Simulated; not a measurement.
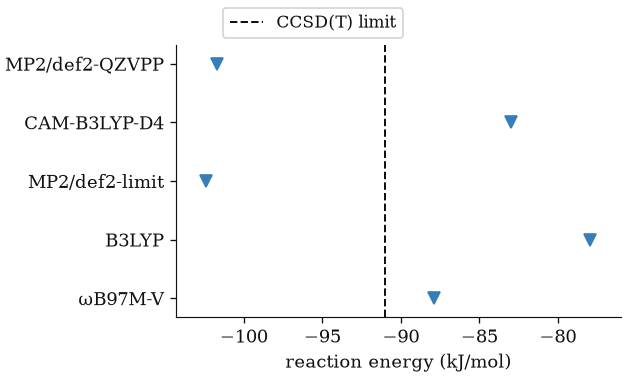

Electronic reaction energy of ZnBSiH₄F ([F][Zn][BH][SiH3]) + C₂H₈Sn (C[CH2][SnH3]) → CH₉BSiSn ([SiH3]B[CH2][SnH3]) + CH₃FZn ([CH3][Zn][F]) (SMILES in brackets) at several levels (functionals in def2-TZVPP unless a basis is named), isolated molecules at PBE0-D4 triple-zeta geometries, minima by their frequencies, no zero-point or thermal terms. The line is frozen-core CCSD(T) at the basis limit (MP2 extrapolated from triple and quadruple zeta, plus CCSD(T) less MP2 in a smaller set). Choice of cores on heavy atoms: Zn/Cu 3s3p. No dispersion term is added to B3LYP. The distance of MP2/def2-QZVPP to the limit includes basis error. Core potentials past Kr.

> Which level comes closest to the line (CCSD(T) limit), and which misses most?

Closest ωB97M-V (−87.9 kJ/mol), against −91.0 kJ/mol; farthest B3LYP (−77.9 kJ/mol).

> What range do the values span, the line included?

From −102.4 kJ/mol (MP2/def2-limit) to −77.9 kJ/mol (B3LYP).

Note: no scalar relativity up to krypton; outer-core shells are correlated without core-valence functions, which makes the correlated values less sure; spin-orbit coupling is left out, and with Sn it can shift these values; one conformer of each flexible molecule.
